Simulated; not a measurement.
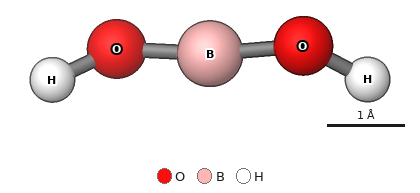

The input geometry (ball-and-stick view, seen at a tilt). Bond lengths as drawn: B–O 1.26 Å and H–O 0.98 Å.

**Molecular dynamics of BH2O2 (charge +1) (part 1 of 3)**

System: BH2O2, charge +1.
Method: RKS PBE/def2-SVP.

It belongs to a series of runs on one base structure; here: dynamics from the start.

**Input file**
```yaml
crystal:
  periodic: [false, false, false]
  atoms:
    - { symbol: O, position_ang: [-0.844061, -0.012664, -0.955363] }
    - { symbol: B, position_ang: [-0.075891, 0.052075, 0.046552] }
    - { symbol: O, position_ang: [0.571368, 0.200211, 1.122307] }
    - { symbol: H, position_ang: [-1.131744, -0.702019, -1.588489] }
    - { symbol: H, position_ang: [1.480338, 0.462397, 1.374993] }
total_charge: 1
basis:
  gaussian: { orbitals: def2-SVP }
hamiltonian:
  xc: pbe
md:
  timestep: 0.25
  n_steps: 400
  ensemble: nvt_langevin
  temperature: 300.0
  initial_velocities: maxwell_boltzmann
  seed: 853191
  friction: 0.005
```

Run on 1 thread of Arm Neoverse V1, 24 GiB of memory available, shared host.

Launched with:
```bash
dft run input.yaml --threads 1 --pin off --max-ram 2048MiB --backend cpu --events-out ev --progress --plain --runs-dir out
```

**The program's output**
```
Engine: dft, aarch64-unknown-linux-gnu
Functional definition: PBE
  parameter kappa = 0.804
  parameter beta = 0.06672455060314922
  exchange = pbe_x(kappa = kappa, mu = beta*pi^2/3)
  correlation = pbe_c(beta = beta)
556 factors; their error is unknown
mean field evaluation 1: about -4767.9060 eV, gradient 1.1e2 eV
mean field evaluation 2: about -4718.3916 eV, gradient 1.9e2 eV
mean field evaluation 4: about -4787.8292 eV, gradient 6.3e0 eV
mean field evaluation 8: about -4787.9022 eV, gradient 5.7e-2 eV
mean field -4787.90221194 eV, -175.9521609319 hartree, gradient 3.5e-5 eV, S^2 0.000000; 0 other end points of the search recorded, 0 dependent functions left out
the calculation of the forces begins
reference -4787.90223665 eV, -175.9521618401 hartree; 11, 11 occupied and 41, 41 virtual orbitals, 556 factors
md step     0: t =     0.00 fs  T =   240.0 K  F+E_penalty+E_count = -4787.90221194 eV  E_kin = 0.155112 eV  (22 SCF iters)
these checks for a lower state are left out or cut short: starts, cluster_reference, orbital_swaps, neighbouring_geometries, increment
556 factors; their error is unknown
mean field evaluation 16: about -4787.9169 eV, gradient 4.6e-4 eV
mean field -4787.90149449 eV, -175.9521345664 hartree, gradient 4.5e-5 eV, S^2 0.000000; 0 other end points of the search recorded, 0 dependent functions left out
the calculation of the forces begins
reference -4787.90151921 eV, -175.9521354747 hartree; 11, 11 occupied and 41, 41 virtual orbitals, 556 factors
md step     1: t =     0.25 fs  T =   243.1 K  F+E_penalty+E_count = -4787.90149449 eV  E_kin = 0.157113 eV  (23 SCF iters)
[... from here on the SCF iterations and repeated set-up lines of each step are left out, up to the last step ...]
md step     2: t =     0.50 fs  T =   236.2 K  F+E_penalty+E_count = -4787.89932513 eV  E_kin = 0.152638 eV  (23 SCF iters)
md step     3: t =     0.75 fs  T =   230.0 K  F+E_penalty+E_count = -4787.89591563 eV  E_kin = 0.148649 eV  (23 SCF iters)
md step     4: t =     1.00 fs  T =   218.9 K  F+E_penalty+E_count = -4787.89154758 eV  E_kin = 0.141445 eV  (23 SCF iters)
md step     5: t =     1.25 fs  T =   206.5 K  F+E_penalty+E_count = -4787.88655057 eV  E_kin = 0.133475 eV  (23 SCF iters)
md step     6: t =     1.50 fs  T =   215.3 K  F+E_penalty+E_count = -4787.88100743 eV  E_kin = 0.139142 eV  (23 SCF iters)
md step     7: t =     1.75 fs  T =   214.2 K  F+E_penalty+E_count = -4787.87513679 eV  E_kin = 0.138423 eV  (23 SCF iters)
md step     8: t =     2.00 fs  T =   204.9 K  F+E_penalty+E_count = -4787.86942847 eV  E_kin = 0.132410 eV  (23 SCF iters)
md step     9: t =     2.25 fs  T =   192.7 K  F+E_penalty+E_count = -4787.86427611 eV  E_kin = 0.124525 eV  (23 SCF iters)
md step    10: t =     2.50 fs  T =   170.0 K  F+E_penalty+E_count = -4787.85995737 eV  E_kin = 0.109852 eV  (23 SCF iters)
md step    11: t =     2.75 fs  T =   159.3 K  F+E_penalty+E_count = -4787.85658437 eV  E_kin = 0.102974 eV  (23 SCF iters)
md step    12: t =     3.00 fs  T =   154.2 K  F+E_penalty+E_count = -4787.85453591 eV  E_kin = 0.099641 eV  (23 SCF iters)
md step    13: t =     3.25 fs  T =   147.1 K  F+E_penalty+E_count = -4787.85337269 eV  E_kin = 0.095041 eV  (23 SCF iters)
md step    14: t =     3.50 fs  T =   150.3 K  F+E_penalty+E_count = -4787.85250182 eV  E_kin = 0.097111 eV  (23 SCF iters)
md step    15: t =     3.75 fs  T =   160.5 K  F+E_penalty+E_count = -4787.85204783 eV  E_kin = 0.103751 eV  (23 SCF iters)
md step    16: t =     4.00 fs  T =   167.0 K  F+E_penalty+E_count = -4787.85189077 eV  E_kin = 0.107934 eV  (23 SCF iters)
md step    17: t =     4.25 fs  T =   169.8 K  F+E_penalty+E_count = -4787.85187579 eV  E_kin = 0.109750 eV  (23 SCF iters)
md step    18: t =     4.50 fs  T =   168.3 K  F+E_penalty+E_count = -4787.85168627 eV  E_kin = 0.108799 eV  (23 SCF iters)
md step    19: t =     4.75 fs  T =   155.8 K  F+E_penalty+E_count = -4787.85080195 eV  E_kin = 0.100711 eV  (23 SCF iters)
md step    20: t =     5.00 fs  T =   151.2 K  F+E_penalty+E_count = -4787.84886707 eV  E_kin = 0.097732 eV  (23 SCF iters)
md step    21: t =     5.25 fs  T =   152.1 K  F+E_penalty+E_count = -4787.84591634 eV  E_kin = 0.098325 eV  (24 SCF iters)
md step    22: t =     5.50 fs  T =   153.6 K  F+E_penalty+E_count = -4787.84242522 eV  E_kin = 0.099277 eV  (24 SCF iters)
md step    23: t =     5.75 fs  T =   145.5 K  F+E_penalty+E_count = -4787.83867518 eV  E_kin = 0.094051 eV  (24 SCF iters)
md step    24: t =     6.00 fs  T =   137.2 K  F+E_penalty+E_count = -4787.83520443 eV  E_kin = 0.088683 eV  (24 SCF iters)
md step    25: t =     6.25 fs  T =   131.2 K  F+E_penalty+E_count = -4787.83244358 eV  E_kin = 0.084766 eV  (24 SCF iters)
md step    26: t =     6.50 fs  T =   126.2 K  F+E_penalty+E_count = -4787.83040549 eV  E_kin = 0.081563 eV  (24 SCF iters)
md step    27: t =     6.75 fs  T =   114.0 K  F+E_penalty+E_count = -4787.82924349 eV  E_kin = 0.073679 eV  (24 SCF iters)
md step    28: t =     7.00 fs  T =   109.0 K  F+E_penalty+E_count = -4787.82969831 eV  E_kin = 0.070434 eV  (24 SCF iters)
md step    29: t =     7.25 fs  T =   116.2 K  F+E_penalty+E_count = -4787.83168388 eV  E_kin = 0.075074 eV  (24 SCF iters)
md step    30: t =     7.50 fs  T =   116.7 K  F+E_penalty+E_count = -4787.83457637 eV  E_kin = 0.075427 eV  (24 SCF iters)
md step    31: t =     7.75 fs  T =   126.1 K  F+E_penalty+E_count = -4787.83820877 eV  E_kin = 0.081490 eV  (24 SCF iters)
md step    32: t =     8.00 fs  T =   139.5 K  F+E_penalty+E_count = -4787.84201716 eV  E_kin = 0.090167 eV  (24 SCF iters)
md step    33: t =     8.25 fs  T =   146.4 K  F+E_penalty+E_count = -4787.84538865 eV  E_kin = 0.094608 eV  (24 SCF iters)
md step    34: t =     8.50 fs  T =   146.2 K  F+E_penalty+E_count = -4787.84778340 eV  E_kin = 0.094493 eV  (24 SCF iters)
md step    35: t =     8.75 fs  T =   155.6 K  F+E_penalty+E_count = -4787.84895216 eV  E_kin = 0.100587 eV  (24 SCF iters)
md step    36: t =     9.00 fs  T =   156.7 K  F+E_penalty+E_count = -4787.84859026 eV  E_kin = 0.101263 eV  (24 SCF iters)
md step    37: t =     9.25 fs  T =   155.9 K  F+E_penalty+E_count = -4787.84630012 eV  E_kin = 0.100775 eV  (23 SCF iters)
md step    38: t =     9.50 fs  T =   149.8 K  F+E_penalty+E_count = -4787.84200614 eV  E_kin = 0.096846 eV  (24 SCF iters)
md step    39: t =     9.75 fs  T =   136.0 K  F+E_penalty+E_count = -4787.83588373 eV  E_kin = 0.087906 eV  (24 SCF iters)
md step    40: t =    10.00 fs  T =   126.8 K  F+E_penalty+E_count = -4787.82840054 eV  E_kin = 0.081952 eV  (24 SCF iters)
md step    41: t =    10.25 fs  T =   110.9 K  F+E_penalty+E_count = -4787.82058961 eV  E_kin = 0.071699 eV  (24 SCF iters)
md step    42: t =    10.50 fs  T =   107.1 K  F+E_penalty+E_count = -4787.81309491 eV  E_kin = 0.069190 eV  (24 SCF iters)
md step    43: t =    10.75 fs  T =   101.0 K  F+E_penalty+E_count = -4787.80600660 eV  E_kin = 0.065249 eV  (24 SCF iters)
md step    44: t =    11.00 fs  T =    88.2 K  F+E_penalty+E_count = -4787.79998018 eV  E_kin = 0.056990 eV  (24 SCF iters)
md step    45: t =    11.25 fs  T =    85.2 K  F+E_penalty+E_count = -4787.79568105 eV  E_kin = 0.055040 eV  (20 SCF iters)
md step    46: t =    11.50 fs  T =    83.7 K  F+E_penalty+E_count = -4787.79380088 eV  E_kin = 0.054119 eV  (18 SCF iters)
md step    47: t =    11.75 fs  T =    82.0 K  F+E_penalty+E_count = -4787.79432700 eV  E_kin = 0.052972 eV  (18 SCF iters)
md step    48: t =    12.00 fs  T =    89.0 K  F+E_penalty+E_count = -4787.79744005 eV  E_kin = 0.057491 eV  (21 SCF iters)
md step    49: t =    12.25 fs  T =    99.1 K  F+E_penalty+E_count = -4787.80279219 eV  E_kin = 0.064018 eV  (25 SCF iters)
md step    50: t =    12.50 fs  T =   104.9 K  F+E_penalty+E_count = -4787.80904365 eV  E_kin = 0.067777 eV  (25 SCF iters)
md step    51: t =    12.75 fs  T =   114.8 K  F+E_penalty+E_count = -4787.81531795 eV  E_kin = 0.074174 eV  (24 SCF iters)
md step    52: t =    13.00 fs  T =   124.0 K  F+E_penalty+E_count = -4787.82090862 eV  E_kin = 0.080152 eV  (24 SCF iters)
md step    53: t =    13.25 fs  T =   127.5 K  F+E_penalty+E_count = -4787.82531254 eV  E_kin = 0.082434 eV  (24 SCF iters)
md step    54: t =    13.50 fs  T =   128.7 K  F+E_penalty+E_count = -4787.82798366 eV  E_kin = 0.083156 eV  (23 SCF iters)
md step    55: t =    13.75 fs  T =   135.0 K  F+E_penalty+E_count = -4787.82865654 eV  E_kin = 0.087271 eV  (23 SCF iters)
md step    56: t =    14.00 fs  T =   136.7 K  F+E_penalty+E_count = -4787.82754306 eV  E_kin = 0.088371 eV  (24 SCF iters)
md step    57: t =    14.25 fs  T =   126.3 K  F+E_penalty+E_count = -4787.82491146 eV  E_kin = 0.081649 eV  (24 SCF iters)
md step    58: t =    14.50 fs  T =   123.2 K  F+E_penalty+E_count = -4787.82095884 eV  E_kin = 0.079650 eV  (24 SCF iters)
md step    59: t =    14.75 fs  T =   115.7 K  F+E_penalty+E_count = -4787.81643504 eV  E_kin = 0.074790 eV  (24 SCF iters)
md step    60: t =    15.00 fs  T =   111.6 K  F+E_penalty+E_count = -4787.81229834 eV  E_kin = 0.072114 eV  (24 SCF iters)
md step    61: t =    15.25 fs  T =   102.8 K  F+E_penalty+E_count = -4787.80893089 eV  E_kin = 0.066448 eV  (24 SCF iters)
md step    62: t =    15.50 fs  T =   104.4 K  F+E_penalty+E_count = -4787.80685881 eV  E_kin = 0.067492 eV  (20 SCF iters)
md step    63: t =    15.75 fs  T =   104.9 K  F+E_penalty+E_count = -4787.80672153 eV  E_kin = 0.067800 eV  (21 SCF iters)
md step    64: t =    16.00 fs  T =   107.0 K  F+E_penalty+E_count = -4787.80886340 eV  E_kin = 0.069158 eV  (20 SCF iters)
md step    65: t =    16.25 fs  T =   114.6 K  F+E_penalty+E_count = -4787.81292320 eV  E_kin = 0.074070 eV  (20 SCF iters)
md step    66: t =    16.50 fs  T =   108.5 K  F+E_penalty+E_count = -4787.81787598 eV  E_kin = 0.070116 eV  (23 SCF iters)
md step    67: t =    16.75 fs  T =   125.2 K  F+E_penalty+E_count = -4787.82360893 eV  E_kin = 0.080923 eV  (23 SCF iters)
md step    68: t =    17.00 fs  T =   134.2 K  F+E_penalty+E_count = -4787.83002274 eV  E_kin = 0.086744 eV  (23 SCF iters)
md step    69: t =    17.25 fs  T =   146.1 K  F+E_penalty+E_count = -4787.83620065 eV  E_kin = 0.094442 eV  (23 SCF iters)
md step    70: t =    17.50 fs  T =   151.0 K  F+E_penalty+E_count = -4787.84115936 eV  E_kin = 0.097597 eV  (23 SCF iters)
md step    71: t =    17.75 fs  T =   159.5 K  F+E_penalty+E_count = -4787.84433234 eV  E_kin = 0.103068 eV  (23 SCF iters)
md step    72: t =    18.00 fs  T =   160.9 K  F+E_penalty+E_count = -4787.84530015 eV  E_kin = 0.104014 eV  (23 SCF iters)
md step    73: t =    18.25 fs  T =   159.5 K  F+E_penalty+E_count = -4787.84377453 eV  E_kin = 0.103065 eV  (23 SCF iters)
md step    74: t =    18.50 fs  T =   151.7 K  F+E_penalty+E_count = -4787.83988224 eV  E_kin = 0.098019 eV  (23 SCF iters)
md step    75: t =    18.75 fs  T =   147.9 K  F+E_penalty+E_count = -4787.83397144 eV  E_kin = 0.095566 eV  (23 SCF iters)
md step    76: t =    19.00 fs  T =   136.4 K  F+E_penalty+E_count = -4787.82665248 eV  E_kin = 0.088162 eV  (23 SCF iters)
md step    77: t =    19.25 fs  T =   123.5 K  F+E_penalty+E_count = -4787.81872454 eV  E_kin = 0.079808 eV  (23 SCF iters)
md step    78: t =    19.50 fs  T =   115.6 K  F+E_penalty+E_count = -4787.81100043 eV  E_kin = 0.074741 eV  (23 SCF iters)
md step    79: t =    19.75 fs  T =   101.0 K  F+E_penalty+E_count = -4787.80478747 eV  E_kin = 0.065255 eV  (23 SCF iters)
md step    80: t =    20.00 fs  T =    86.1 K  F+E_penalty+E_count = -4787.80057276 eV  E_kin = 0.055630 eV  (23 SCF iters)
md step    81: t =    20.25 fs  T =    84.5 K  F+E_penalty+E_count = -4787.79865025 eV  E_kin = 0.054599 eV  (20 SCF iters)
md step    82: t =    20.50 fs  T =    90.5 K  F+E_penalty+E_count = -4787.79979528 eV  E_kin = 0.058514 eV  (23 SCF iters)
md step    83: t =    20.75 fs  T =    95.1 K  F+E_penalty+E_count = -4787.80370769 eV  E_kin = 0.061431 eV  (23 SCF iters)
md step    84: t =    21.00 fs  T =   106.0 K  F+E_penalty+E_count = -4787.80942278 eV  E_kin = 0.068487 eV  (23 SCF iters)
md step    85: t =    21.25 fs  T =   119.1 K  F+E_penalty+E_count = -4787.81682907 eV  E_kin = 0.076988 eV  (23 SCF iters)
md step    86: t =    21.50 fs  T =   134.5 K  F+E_penalty+E_count = -4787.82489152 eV  E_kin = 0.086933 eV  (23 SCF iters)
md step    87: t =    21.75 fs  T =   148.0 K  F+E_penalty+E_count = -4787.83217579 eV  E_kin = 0.095660 eV  (23 SCF iters)
md step    88: t =    22.00 fs  T =   159.6 K  F+E_penalty+E_count = -4787.83805351 eV  E_kin = 0.103143 eV  (23 SCF iters)
md step    89: t =    22.25 fs  T =   163.9 K  F+E_penalty+E_count = -4787.84200273 eV  E_kin = 0.105938 eV  (23 SCF iters)
md step    90: t =    22.50 fs  T =   167.0 K  F+E_penalty+E_count = -4787.84394766 eV  E_kin = 0.107900 eV  (23 SCF iters)
md step    91: t =    22.75 fs  T =   165.4 K  F+E_penalty+E_count = -4787.84411392 eV  E_kin = 0.106871 eV  (23 SCF iters)
md step    92: t =    23.00 fs  T =   172.7 K  F+E_penalty+E_count = -4787.84257733 eV  E_kin = 0.111591 eV  (23 SCF iters)
md step    93: t =    23.25 fs  T =   171.7 K  F+E_penalty+E_count = -4787.83947955 eV  E_kin = 0.110962 eV  (23 SCF iters)
md step    94: t =    23.50 fs  T =   170.5 K  F+E_penalty+E_count = -4787.83552585 eV  E_kin = 0.110188 eV  (23 SCF iters)
md step    95: t =    23.75 fs  T =   164.5 K  F+E_penalty+E_count = -4787.83140825 eV  E_kin = 0.106297 eV  (23 SCF iters)
md step    96: t =    24.00 fs  T =   167.4 K  F+E_penalty+E_count = -4787.82747820 eV  E_kin = 0.108165 eV  (23 SCF iters)
md step    97: t =    24.25 fs  T =   162.9 K  F+E_penalty+E_count = -4787.82433270 eV  E_kin = 0.105256 eV  (23 SCF iters)
md step    98: t =    24.50 fs  T =   158.9 K  F+E_penalty+E_count = -4787.82289244 eV  E_kin = 0.102706 eV  (23 SCF iters)
md step    99: t =    24.75 fs  T =   159.7 K  F+E_penalty+E_count = -4787.82334187 eV  E_kin = 0.103208 eV  (23 SCF iters)
md step   100: t =    25.00 fs  T =   164.4 K  F+E_penalty+E_count = -4787.82542863 eV  E_kin = 0.106247 eV  (23 SCF iters)
md step   101: t =    25.25 fs  T =   166.3 K  F+E_penalty+E_count = -4787.82882996 eV  E_kin = 0.107492 eV  (23 SCF iters)
md step   102: t =    25.50 fs  T =   162.4 K  F+E_penalty+E_count = -4787.83308047 eV  E_kin = 0.104939 eV  (23 SCF iters)
md step   103: t =    25.75 fs  T =   181.3 K  F+E_penalty+E_count = -4787.83801526 eV  E_kin = 0.117198 eV  (23 SCF iters)
md step   104: t =    26.00 fs  T =   191.6 K  F+E_penalty+E_count = -4787.84295688 eV  E_kin = 0.123820 eV  (23 SCF iters)
md step   105: t =    26.25 fs  T =   202.5 K  F+E_penalty+E_count = -4787.84709439 eV  E_kin = 0.130896 eV  (23 SCF iters)
md step   106: t =    26.50 fs  T =   208.9 K  F+E_penalty+E_count = -4787.85010796 eV  E_kin = 0.134996 eV  (23 SCF iters)
md step   107: t =    26.75 fs  T =   209.8 K  F+E_penalty+E_count = -4787.85165902 eV  E_kin = 0.135601 eV  (23 SCF iters)
md step   108: t =    27.00 fs  T =   211.6 K  F+E_penalty+E_count = -4787.85151138 eV  E_kin = 0.136745 eV  (23 SCF iters)
md step   109: t =    27.25 fs  T =   203.4 K  F+E_penalty+E_count = -4787.84948150 eV  E_kin = 0.131444 eV  (23 SCF iters)
md step   110: t =    27.50 fs  T =   189.3 K  F+E_penalty+E_count = -4787.84553707 eV  E_kin = 0.122343 eV  (23 SCF iters)
md step   111: t =    27.75 fs  T =   177.3 K  F+E_penalty+E_count = -4787.84041989 eV  E_kin = 0.114604 eV  (23 SCF iters)
md step   112: t =    28.00 fs  T =   162.1 K  F+E_penalty+E_count = -4787.83492575 eV  E_kin = 0.104795 eV  (23 SCF iters)
md step   113: t =    28.25 fs  T =   156.0 K  F+E_penalty+E_count = -4787.82970648 eV  E_kin = 0.100802 eV  (23 SCF iters)
md step   114: t =    28.50 fs  T =   148.6 K  F+E_penalty+E_count = -4787.82542924 eV  E_kin = 0.096049 eV  (23 SCF iters)
md step   115: t =    28.75 fs  T =   146.2 K  F+E_penalty+E_count = -4787.82235093 eV  E_kin = 0.094502 eV  (23 SCF iters)
md step   116: t =    29.00 fs  T =   139.1 K  F+E_penalty+E_count = -4787.82080239 eV  E_kin = 0.089903 eV  (23 SCF iters)
md step   117: t =    29.25 fs  T =   138.3 K  F+E_penalty+E_count = -4787.82173941 eV  E_kin = 0.089400 eV  (23 SCF iters)
md step   118: t =    29.50 fs  T =   138.0 K  F+E_penalty+E_count = -4787.82526786 eV  E_kin = 0.089167 eV  (23 SCF iters)
md step   119: t =    29.75 fs  T =   149.8 K  F+E_penalty+E_count = -4787.83075108 eV  E_kin = 0.096809 eV  (23 SCF iters)
md step   120: t =    30.00 fs  T =   164.2 K  F+E_penalty+E_count = -4787.83756136 eV  E_kin = 0.106127 eV  (23 SCF iters)
md step   121: t =    30.25 fs  T =   172.5 K  F+E_penalty+E_count = -4787.84507281 eV  E_kin = 0.111469 eV  (23 SCF iters)
md step   122: t =    30.50 fs  T =   179.0 K  F+E_penalty+E_count = -4787.85273938 eV  E_kin = 0.115719 eV  (23 SCF iters)
md step   123: t =    30.75 fs  T =   179.8 K  F+E_penalty+E_count = -4787.85965094 eV  E_kin = 0.116214 eV  (23 SCF iters)
md step   124: t =    31.00 fs  T =   188.2 K  F+E_penalty+E_count = -4787.86522725 eV  E_kin = 0.121649 eV  (23 SCF iters)
md step   125: t =    31.25 fs  T =   189.8 K  F+E_penalty+E_count = -4787.86903948 eV  E_kin = 0.122690 eV  (23 SCF iters)
md step   126: t =    31.50 fs  T =   183.5 K  F+E_penalty+E_count = -4787.87090818 eV  E_kin = 0.118597 eV  (23 SCF iters)
md step   127: t =    31.75 fs  T =   181.4 K  F+E_penalty+E_count = -4787.87098206 eV  E_kin = 0.117235 eV  (23 SCF iters)
md step   128: t =    32.00 fs  T =   190.1 K  F+E_penalty+E_count = -4787.86949575 eV  E_kin = 0.122860 eV  (23 SCF iters)
md step   129: t =    32.25 fs  T =   184.4 K  F+E_penalty+E_count = -4787.86675505 eV  E_kin = 0.119202 eV  (23 SCF iters)
md step   130: t =    32.50 fs  T =   178.3 K  F+E_penalty+E_count = -4787.86331106 eV  E_kin = 0.115214 eV  (23 SCF iters)
md step   131: t =    32.75 fs  T =   166.5 K  F+E_penalty+E_count = -4787.85988767 eV  E_kin = 0.107614 eV  (23 SCF iters)
md step   132: t =    33.00 fs  T =   162.2 K  F+E_penalty+E_count = -4787.85706259 eV  E_kin = 0.104831 eV  (23 SCF iters)
md step   133: t =    33.25 fs  T =   162.2 K  F+E_penalty+E_count = -4787.85480667 eV  E_kin = 0.104839 eV  (23 SCF iters)
md step   134: t =    33.50 fs  T =   153.9 K  F+E_penalty+E_count = -4787.85313680 eV  E_kin = 0.099468 eV  (23 SCF iters)
md step   135: t =    33.75 fs  T =   159.6 K  F+E_penalty+E_count = -4787.85250555 eV  E_kin = 0.103176 eV  (23 SCF iters)
md step   136: t =    34.00 fs  T =   168.5 K  F+E_penalty+E_count = -4787.85279855 eV  E_kin = 0.108884 eV  (23 SCF iters)
md step   137: t =    34.25 fs  T =   165.3 K  F+E_penalty+E_count = -4787.85357582 eV  E_kin = 0.106846 eV  (23 SCF iters)
md step   138: t =    34.50 fs  T =   168.2 K  F+E_penalty+E_count = -4787.85430021 eV  E_kin = 0.108694 eV  (23 SCF iters)
md step   139: t =    34.75 fs  T =   169.3 K  F+E_penalty+E_count = -4787.85444125 eV  E_kin = 0.109402 eV  (23 SCF iters)
md step   140: t =    35.00 fs  T =   165.2 K  F+E_penalty+E_count = -4787.85379040 eV  E_kin = 0.106780 eV  (23 SCF iters)
md step   141: t =    35.25 fs  T =   162.3 K  F+E_penalty+E_count = -4787.85238679 eV  E_kin = 0.104872 eV  (23 SCF iters)
md step   142: t =    35.50 fs  T =   157.9 K  F+E_penalty+E_count = -4787.85001883 eV  E_kin = 0.102077 eV  (23 SCF iters)
md step   143: t =    35.75 fs  T =   162.5 K  F+E_penalty+E_count = -4787.84637364 eV  E_kin = 0.105056 eV  (23 SCF iters)
md step   144: t =    36.00 fs  T =   156.7 K  F+E_penalty+E_count = -4787.84162483 eV  E_kin = 0.101257 eV  (23 SCF iters)
md step   145: t =    36.25 fs  T =   147.4 K  F+E_penalty+E_count = -4787.83611878 eV  E_kin = 0.095234 eV  (23 SCF iters)
md step   146: t =    36.50 fs  T =   131.6 K  F+E_penalty+E_count = -4787.83035496 eV  E_kin = 0.085038 eV  (23 SCF iters)
md step   147: t =    36.75 fs  T =   120.7 K  F+E_penalty+E_count = -4787.82475384 eV  E_kin = 0.078009 eV  (23 SCF iters)
md step   148: t =    37.00 fs  T =   118.3 K  F+E_penalty+E_count = -4787.81923068 eV  E_kin = 0.076457 eV  (24 SCF iters)
md step   149: t =    37.25 fs  T =   106.5 K  F+E_penalty+E_count = -4787.81418906 eV  E_kin = 0.068812 eV  (24 SCF iters)
md step   150: t =    37.50 fs  T =   100.9 K  F+E_penalty+E_count = -4787.81038002 eV  E_kin = 0.065212 eV  (24 SCF iters)
md step   151: t =    37.75 fs  T =    98.9 K  F+E_penalty+E_count = -4787.80798308 eV  E_kin = 0.063890 eV  (24 SCF iters)
md step   152: t =    38.00 fs  T =    88.5 K  F+E_penalty+E_count = -4787.80693223 eV  E_kin = 0.057177 eV  (20 SCF iters)
md step   153: t =    38.25 fs  T =    89.8 K  F+E_penalty+E_count = -4787.80723826 eV  E_kin = 0.058034 eV  (20 SCF iters)
md step   154: t =    38.50 fs  T =    89.3 K  F+E_penalty+E_count = -4787.80901051 eV  E_kin = 0.057733 eV  (24 SCF iters)
md step   155: t =    38.75 fs  T =    91.5 K  F+E_penalty+E_count = -4787.81211490 eV  E_kin = 0.059114 eV  (24 SCF iters)
md step   156: t =    39.00 fs  T =   101.6 K  F+E_penalty+E_count = -4787.81585664 eV  E_kin = 0.065679 eV  (24 SCF iters)
md step   157: t =    39.25 fs  T =   104.2 K  F+E_penalty+E_count = -4787.81979360 eV  E_kin = 0.067370 eV  (23 SCF iters)
md step   158: t =    39.50 fs  T =   106.1 K  F+E_penalty+E_count = -4787.82309829 eV  E_kin = 0.068586 eV  (23 SCF iters)
```

Run time: the PBE/def2-SVP dynamics run behind this (5 atoms in its input) took 4.6 min on one thread of Arm Neoverse V1. The machine was shared with other jobs. The program was a development build.
